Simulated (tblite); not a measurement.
# C$_{6}$H$_{14}$OSi$_{2}$: geometry relaxation

- system: C$_{6}$H$_{14}$OSi$_{2}$
- method: GFN2-xTB geometry optimisation, gas phase (tblite 0.8.0)

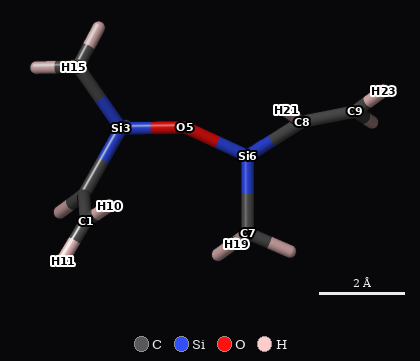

*The starting structure (stick view, seen at a tilt; atoms are numbered from 1 in the order of the input).*

### Input file
```
{"job": {"xc": "GFN2-xTB", "basis": "xTB", "kind": "relax"}, "charge": 0, "multiplicity": 1}
C     -2.884800    -0.599900     0.763800
C     -2.514400    -0.657700    -0.526700
Si    -1.178500     0.349000    -1.308200
C     -1.864900     2.009300    -1.843300
O      0.128600     0.508600    -0.305800
Si     1.394800    -0.398400     0.248400
C      0.852300    -1.806300     1.323800
C      2.599800     0.679400     1.168700
C      3.932400     0.551500     1.164000
H     -2.442500     0.087200     1.479700
H     -3.687700    -1.243000     1.136300
H     -2.993300    -1.365400    -1.191000
H     -0.760100    -0.373700    -2.517500
H     -2.706800     1.880900    -2.520000
H     -2.209900     2.587800    -0.968500
H     -1.101900     2.591900    -2.337600
H      2.112800    -0.956300    -0.919400
H      0.190000    -2.493300     0.778900
H      0.306600    -1.443900     2.210900
H      1.714200    -2.389400     1.685800
H      2.116300     1.471100     1.741200
H      4.442500    -0.214400     0.599300
H      4.549800     1.251900     1.746200
```

The first line tells a small driver script what to run in tblite; the rest is the geometry in Å.

Machine: 1 CPU thread, shared host.

Command:
```bash
OMP_NUM_THREADS=1 python <driver script> task.json out
```

### What the program printed
```
step      E/eV     max force
  0    -748.46845    1.652
  1    -748.55935    1.155
  2    -748.58733    0.355
  3    -748.60556    0.319
  4    -748.63974    0.268
  5    -748.64593    0.235
  6    -748.65414    0.257
  7    -748.65829    0.200
  8    -748.66170    0.121
  9    -748.66372    0.093
 10    -748.66525    0.105
 11    -748.66712    0.130
 12    -748.66887    0.104
 13    -748.67056    0.095
 14    -748.67240    0.106
 15    -748.67481    0.111
 16    -748.67775    0.155
 17    -748.68073    0.155
 18    -748.68321    0.103
 19    -748.68530    0.095
 20    -748.68730    0.100
 21    -748.68925    0.125
 22    -748.69095    0.121
 23    -748.69233    0.074
 24    -748.69367    0.078
 25    -748.69530    0.085
 26    -748.69721    0.112
 27    -748.69899    0.099
 28    -748.70045    0.102
 29    -748.70182    0.109
 30    -748.70332    0.092
 31    -748.70478    0.094
 32    -748.70597    0.069
 33    -748.70698    0.076
 34    -748.70819    0.075
 35    -748.70985    0.099
 36    -748.71179    0.096
 37    -748.71351    0.099
 38    -748.71494    0.088
 39    -748.71639    0.092
 40    -748.71823    0.119
 41    -748.72035    0.127
 42    -748.72236    0.118
 43    -748.72412    0.089
 44    -748.72578    0.097
 45    -748.72735    0.109
 46    -748.72882    0.083
 47    -748.73024    0.081
 48    -748.73165    0.119
 49    -748.73297    0.132
 50    -748.73439    0.089
 51    -748.73573    0.057
 52    -748.73630    0.064
 53    -748.73713    0.054
 54    -748.73758    0.043
 55    -748.73797    0.041
 56    -748.73832    0.061
 57    -748.73871    0.057
 58    -748.73905    0.036
 59    -748.73905    0.036
 60    -748.73918    0.027
 61    -748.73947    0.037
 62    -748.73957    0.034
 63    -748.73971    0.024
 64    -748.73983    0.020
 65    -748.73993    0.033
 66    -748.74014    0.045
 67    -748.74037    0.041
 68    -748.74058    0.034
 69    -748.74072    0.030
 70    -748.74084    0.028
 71    -748.74100    0.042
 72    -748.74125    0.046
 73    -748.74149    0.032
 74    -748.74165    0.030
 75    -748.74179    0.028
 76    -748.74197    0.034
 77    -748.74220    0.034
 78    -748.74247    0.033
 79    -748.74272    0.034
 80    -748.74296    0.043
 81    -748.74321    0.050
 82    -748.74345    0.036
 83    -748.74366    0.033
 84    -748.74383    0.031
 85    -748.74403    0.043
 86    -748.74427    0.049
 87    -748.74452    0.034
 88    -748.74470    0.026
 89    -748.74482    0.021
 90    -748.74495    0.031
 91    -748.74511    0.037
 92    -748.74530    0.042
 93    -748.74549    0.034
 94    -748.74570    0.030
 95    -748.74591    0.032
 96    -748.74613    0.034
 97    -748.74636    0.031
 98    -748.74661    0.036
 99    -748.74694    0.043
100    -748.74742    0.062
101    -748.74801    0.067
102    -748.74856    0.046
103    -748.74902    0.049
104    -748.74946    0.043
105    -748.74993    0.051
106    -748.75032    0.055
107    -748.75022    0.129
108    -748.75097    0.041
109    -748.75127    0.038
110    -748.75270    0.067
111    -748.75366    0.086
112    -748.75468    0.080
113    -748.75546    0.057
114    -748.75589    0.060
115    -748.75652    0.070
116    -748.75726    0.063
117    -748.75861    0.060
118    -748.75889    0.050
119    -748.75938    0.040
120    -748.76022    0.048
121    -748.76075    0.051
122    -748.76161    0.060
123    -748.76214    0.050
124    -748.76248    0.067
125    -748.76295    0.045
126    -748.76342    0.035
127    -748.76388    0.038
128    -748.76419    0.036
129    -748.76454    0.041
130    -748.76488    0.042
131    -748.76511    0.029
132    -748.76522    0.027
133    -748.76530    0.019
134    -748.76539    0.022
135    -748.76548    0.022
136    -748.76558    0.026
137    -748.76566    0.020
138    -748.76573    0.022
139    -748.76581    0.025
140    -748.76591    0.020
141    -748.76600    0.014
142    -748.76604    0.014
143    -748.76609    0.014
144    -748.76614    0.015
145    -748.76621    0.021
146    -748.76631    0.021
147    -748.76643    0.025
148    -748.76658    0.029
149    -748.76676    0.032
150    -748.76696    0.040
151    -748.76707    0.065
152    -748.76727    0.041
153    -748.76744    0.021
154    -748.76757    0.015
155    -748.76771    0.027
156    -748.76784    0.031
157    -748.76800    0.022
158    -748.76811    0.018
159    -748.76818    0.015
160    -748.76824    0.023
161    -748.76831    0.024
162    -748.76844    0.022
163    -748.76856    0.024
164    -748.76868    0.026
165    -748.76883    0.025
166    -748.76898    0.025
167    -748.76910    0.020
168    -748.76914    0.058
169    -748.76927    0.020
170    -748.76935    0.015
171    -748.76945    0.015
172    -748.76952    0.018
173    -748.76966    0.022
174    -748.76980    0.026
175    -748.76993    0.022
176    -748.77002    0.021
177    -748.77008    0.017
178    -748.77014    0.015
179    -748.77022    0.016
180    -748.77030    0.016
181    -748.77038    0.018
182    -748.77046    0.019
183    -748.77054    0.020
184    -748.77060    0.018
185    -748.77065    0.016
186    -748.77069    0.016
187    -748.77073    0.014
188    -748.77078    0.018
189    -748.77083    0.020
190    -748.77089    0.020
191    -748.77094    0.020
192    -748.77098    0.018
193    -748.77102    0.015
194    -748.77107    0.013
195    -748.77111    0.019
196    -748.77117    0.020
197    -748.77125    0.030
198    -748.77137    0.034
199    -748.77152    0.026
200    -748.77165    0.029
201    -748.77176    0.026
202    -748.77186    0.029
203    -748.77195    0.028
204    -748.77202    0.018
205    -748.77206    0.015
206    -748.77210    0.016
207    -748.77216    0.024
208    -748.77222    0.024
209    -748.77228    0.015
210    -748.77235    0.017
211    -748.77244    0.023
212    -748.77253    0.028
213    -748.77263    0.025
214    -748.77270    0.020
215    -748.77277    0.018
216    -748.77286    0.024
217    -748.77297    0.023
218    -748.77310    0.027
219    -748.77317    0.035
220    -748.77331    0.027
221    -748.77341    0.022
222    -748.77373    0.026
223    -748.77385    0.024
224    -748.77412    0.033
225    -748.77436    0.048
226    -748.77445    0.069
227    -748.77496    0.037
228    -748.77532    0.049
229    -748.77590    0.050
230    -748.77617    0.040
231    -748.77675    0.042
232    -748.77722    0.036
233    -748.77747    0.038
234    -748.77771    0.033
235    -748.77795    0.038
236    -748.77820    0.040
237    -748.77841    0.045
238    -748.77865    0.032
239    -748.77877    0.025
240    -748.77888    0.025
241    -748.77900    0.028
242    -748.77922    0.035
243    -748.77943    0.025
244    -748.77965    0.031
245    -748.77990    0.030
246    -748.78016    0.037
247    -748.78039    0.030
248    -748.78056    0.024
249    -748.78074    0.022
250    -748.78095    0.034
251    -748.78118    0.040
252    -748.78134    0.036
253    -748.78146    0.017
254    -748.78153    0.016
255    -748.78159    0.015
256    -748.78163    0.016
257    -748.78166    0.010
258    -748.78168    0.009
259    -748.78170    0.011
260    -748.78172    0.011
261    -748.78174    0.009
262    -748.78176    0.008
263    -748.78178    0.010
264    -748.78180    0.010
265    -748.78181    0.009
266    -748.78183    0.008
267    -748.78184    0.008
268    -748.78186    0.009
269    -748.78187    0.007
270    -748.78188    0.006
271    -748.78190    0.006
272    -748.78191    0.006
273    -748.78192    0.008
274    -748.78194    0.007
275    -748.78195    0.008
276    -748.78196    0.007
277    -748.78197    0.007
278    -748.78198    0.006
279    -748.78199    0.007
280    -748.78200    0.006
281    -748.78201    0.007
282    -748.78202    0.006
283    -748.78203    0.005
284    -748.78204    0.006
285    -748.78204    0.006
286    -748.78205    0.007
287    -748.78206    0.008
288    -748.78207    0.008
289    -748.78208    0.008
290    -748.78209    0.007
291    -748.78210    0.009
292    -748.78212    0.011
293    -748.78214    0.012
294    -748.78216    0.010
295    -748.78218    0.010
296    -748.78221    0.014
297    -748.78223    0.014
298    -748.78227    0.014
299    -748.78230    0.014
300    -748.78234    0.015
301    -748.78239    0.017
302    -748.78243    0.016
303    -748.78247    0.011
304    -748.78249    0.009
305    -748.78252    0.009
306    -748.78254    0.011
307    -748.78255    0.010
308    -748.78257    0.007
309    -748.78257    0.007
310    -748.78258    0.008
311    -748.78259    0.010
312    -748.78260    0.009
313    -748.78260    0.006
314    -748.78260    0.004
```

### Trajectory as extended XYZ (Å, eV, eV/Å), 5 of the 12 frames kept, from step=0 to step=314
```
23
Properties=species:S:1:pos:R:3:forces:R:3 step=0 energy=-748.46845
C    -2.8848   -0.5999    0.7638   -0.1980  -0.3350  -0.8910
C    -2.5144   -0.6577   -0.5267   -0.5610  -0.3070   1.5230
Si   -1.1785    0.3490   -1.3082    1.0580   0.0020  -0.1460
C    -1.8649    2.0093   -1.8433   -0.2050   0.6060   0.5800
O     0.1286    0.5086   -0.3058   -0.0500  -0.3010  -0.1610
Si    1.3948   -0.3984    0.2484    0.1240   0.3350  -1.2940
C     0.8523   -1.8063    1.3238   -0.4810  -0.9510   0.8770
C     2.5998    0.6794    1.1687    0.6740   0.3530   0.1280
C     3.9324    0.5515    1.1640   -0.7640   0.7120   0.4710
H    -2.4425    0.0872    1.4797   -0.0620  -0.2310  -0.3010
H    -3.6877   -1.2430    1.1363    0.3370   0.2940   0.0030
H    -2.9933   -1.3654   -1.1910   -0.1990  -0.0380   0.1930
H    -0.7601   -0.3737   -2.5175    0.1600  -0.0520   0.0050
H    -2.7068    1.8809   -2.5200    0.1210   0.0330   0.0980
H    -2.2099    2.5878   -0.9685    0.0870  -0.1910  -0.4750
H    -1.1019    2.5919   -2.3376    0.0300   0.1760  -0.1370
H     2.1128   -0.9563   -0.9194   -0.1770   0.0690  -0.0040
H     0.1900   -2.4933    0.7789    0.1920   0.2260   0.2750
H     0.3066   -1.4439    2.2109    0.1820  -0.2660  -0.3510
H     1.7142   -2.3894    1.6858   -0.4120   0.2660  -0.1590
H     2.1163    1.4711    1.7412    0.4470  -0.0050   0.0390
H     4.4425   -0.2144    0.5993   -0.1120   0.1240   0.0940
H     4.5498    1.2519    1.7462   -0.1910  -0.5210  -0.3680
23
Properties=species:S:1:pos:R:3:forces:R:3 step=85 energy=-748.74403
C    -2.6673   -0.6727    0.7970   -0.0040  -0.0050   0.0020
C    -2.5751   -0.6661   -0.5234    0.0090   0.0010  -0.0190
Si   -1.2125    0.2170   -1.4878    0.0170   0.0380  -0.0110
C    -1.6237    2.0632   -1.6632    0.0030   0.0020  -0.0100
O     0.1919    0.1400   -0.6718   -0.0050  -0.0240   0.0040
Si    1.4370   -0.5977    0.0729    0.0070   0.0130   0.0040
C     0.8055   -1.8788    1.3281    0.0050   0.0080  -0.0120
C     2.3641    0.7903    0.9504    0.0090   0.0070   0.0100
C     3.6519    0.7688    1.2538   -0.0050  -0.0010  -0.0030
H    -1.9372   -0.1688    1.4092    0.0090  -0.0090   0.0060
H    -3.4597   -1.1767    1.3297   -0.0200  -0.0100   0.0060
H    -3.3359   -1.1834   -1.0954   -0.0200  -0.0060   0.0160
H    -0.9896   -0.4466   -2.7787   -0.0170   0.0060   0.0150
H    -2.5032    2.2059   -2.2836    0.0060   0.0130   0.0070
H    -1.8246    2.5177   -0.6961   -0.0020  -0.0120  -0.0180
H    -0.8025    2.6093   -2.1178   -0.0050  -0.0100  -0.0090
H     2.2377   -1.2406   -0.9746    0.0050   0.0010  -0.0040
H     0.0945   -2.5608    0.8699    0.0090   0.0060   0.0000
H     0.3053   -1.4005    2.1664    0.0110  -0.0230   0.0010
H     1.6252   -2.4678    1.7284   -0.0190   0.0020   0.0110
H     1.7894    1.6653    1.2323   -0.0020   0.0100  -0.0030
H     4.2782   -0.0689    0.9939    0.0050  -0.0160   0.0040
H     4.1458    1.5787    1.7692    0.0030   0.0110   0.0010
23
Properties=species:S:1:pos:R:3:forces:R:3 step=171 energy=-748.76945
C    -2.7373   -0.9312    0.8243    0.0030  -0.0020  -0.0030
C    -2.8136   -0.3210   -0.3479   -0.0010   0.0090   0.0080
Si   -1.3406    0.2182   -1.3950   -0.0010   0.0060   0.0000
C    -1.4893    2.0599   -1.8353    0.0040  -0.0010  -0.0020
O     0.0289    0.0085   -0.5488   -0.0090  -0.0090  -0.0030
Si    1.4365   -0.5710    0.0201   -0.0040  -0.0010  -0.0130
C     1.1131   -1.9627    1.2737    0.0020   0.0070  -0.0030
C     2.3062    0.8959    0.8262   -0.0060   0.0030  -0.0050
C     3.4394    0.8195    1.5059   -0.0090  -0.0010   0.0040
H    -1.7830   -1.1672    1.2661   -0.0060   0.0090  -0.0010
H    -3.6092   -1.2197    1.3930    0.0050  -0.0040   0.0030
H    -3.7971   -0.1047   -0.7495   -0.0010  -0.0090   0.0010
H    -1.2353   -0.6083   -2.6053   -0.0010  -0.0110   0.0010
H    -2.3891    2.2435   -2.4147    0.0100   0.0110   0.0030
H    -1.5335    2.6882   -0.9498   -0.0010  -0.0120   0.0030
H    -0.6415    2.3889   -2.4289   -0.0010   0.0050  -0.0010
H     2.1821   -1.0837   -1.1377    0.0070   0.0040   0.0010
H     0.4562   -2.7229    0.8599    0.0030   0.0020   0.0010
H     0.6545   -1.5851    2.1842   -0.0040  -0.0070   0.0010
H     2.0420   -2.4482    1.5568   -0.0040   0.0000   0.0050
H     1.8438    1.8694    0.7103    0.0010   0.0010  -0.0050
H     3.9450   -0.1209    1.6543    0.0120  -0.0040  -0.0020
H     3.9170    1.6815    1.9470    0.0000   0.0030   0.0070
23
Properties=species:S:1:pos:R:3:forces:R:3 step=228 energy=-748.77532
C    -2.6437   -0.8143    0.9277   -0.0270  -0.0030  -0.0240
C    -2.7993   -0.2149   -0.2421    0.0290   0.0050   0.0000
Si   -1.3871    0.1722   -1.4319    0.0100  -0.0200  -0.0170
C    -1.2662    2.0448   -1.7474   -0.0060  -0.0140   0.0050
O    -0.0095   -0.3748   -0.7695    0.0090   0.0200  -0.0240
Si    1.4324   -0.7027   -0.0995   -0.0040   0.0140  -0.0210
C     1.2169   -2.0786    1.1909   -0.0030  -0.0010  -0.0010
C     2.0795    0.8868    0.6847   -0.0260  -0.0200  -0.0180
C     3.0867    0.9529    1.5402    0.0050   0.0220   0.0170
H    -1.6676   -1.1205    1.2618    0.0390  -0.0090   0.0280
H    -3.4642   -1.0310    1.5948   -0.0250   0.0040   0.0080
H    -3.7984    0.0715   -0.5456   -0.0290   0.0180  -0.0100
H    -1.5181   -0.5818   -2.6867   -0.0090   0.0210   0.0140
H    -2.0530    2.3794   -2.4166   -0.0040  -0.0110   0.0010
H    -1.3566    2.6202   -0.8296    0.0160  -0.0140   0.0150
H    -0.3150    2.3014   -2.2047    0.0010  -0.0080  -0.0070
H     2.2925   -1.1468   -1.2048   -0.0050   0.0090  -0.0100
H     0.6630   -2.9161    0.7775   -0.0180  -0.0090   0.0080
H     0.6847   -1.7270    2.0711    0.0060  -0.0180   0.0090
H     2.1804   -2.4540    1.5200    0.0090   0.0060   0.0140
H     1.5914    1.8099    0.3951    0.0020   0.0210  -0.0100
H     3.6046    0.0665    1.8670    0.0350  -0.0110   0.0070
H     3.4421    1.8839    1.9564   -0.0030  -0.0010   0.0130
23
Properties=species:S:1:pos:R:3:forces:R:3 step=314 energy=-748.78260
C    -2.6050   -0.7716    0.9760    0.0000  -0.0010  -0.0010
C    -2.7547   -0.1422   -0.1787    0.0010   0.0000  -0.0010
Si   -1.3810    0.1377   -1.4411    0.0010   0.0020  -0.0020
C    -1.1542    2.0009   -1.7437    0.0000  -0.0020  -0.0020
O     0.0009   -0.5110   -0.8865   -0.0020   0.0010   0.0030
Si    1.4353   -0.7367   -0.1562    0.0010  -0.0010  -0.0020
C     1.2688   -2.1217    1.1335    0.0010   0.0010   0.0000
C     1.9602    0.8862    0.6517    0.0000   0.0010  -0.0010
C     2.8823    1.0097    1.5937    0.0000   0.0000   0.0000
H    -1.6486   -1.1739    1.2672    0.0010   0.0020   0.0000
H    -3.4146   -0.9166    1.6763   -0.0010   0.0010   0.0020
H    -3.7364    0.2425   -0.4306    0.0010  -0.0010   0.0020
H    -1.6377   -0.5910   -2.6888   -0.0020   0.0000  -0.0010
H    -2.0248    2.4280   -2.2317   -0.0020   0.0010   0.0010
H    -1.0016    2.5437   -0.8142   -0.0020  -0.0010  -0.0010
H    -0.2947    2.1898   -2.3804    0.0020  -0.0010  -0.0010
H     2.3464   -1.1171   -1.2438    0.0010   0.0000  -0.0010
H     0.7182   -2.9678    0.7328    0.0010   0.0000  -0.0020
H     0.7541   -1.7840    2.0294   -0.0020  -0.0010   0.0010
H     2.2469   -2.4805    1.4386    0.0000   0.0000   0.0010
H     1.4681    1.7860    0.3001    0.0010   0.0010   0.0010
H     3.4095    0.1540    1.9840   -0.0010   0.0000   0.0000
H     3.1576    1.9624    2.0215    0.0000  -0.0010   0.0030
```

### Results in brief

```json
{"quantity": "outcome", "value": "converged"}
{"quantity": "total energy", "value": "−748.7826 eV"}
{"quantity": "wall time", "value": "2.7 s"}
{"quantity": "peak memory", "value": "0.24 GiB"}
```

Hardware used: one thread of Arm Neoverse V2. The machine was shared with other jobs.
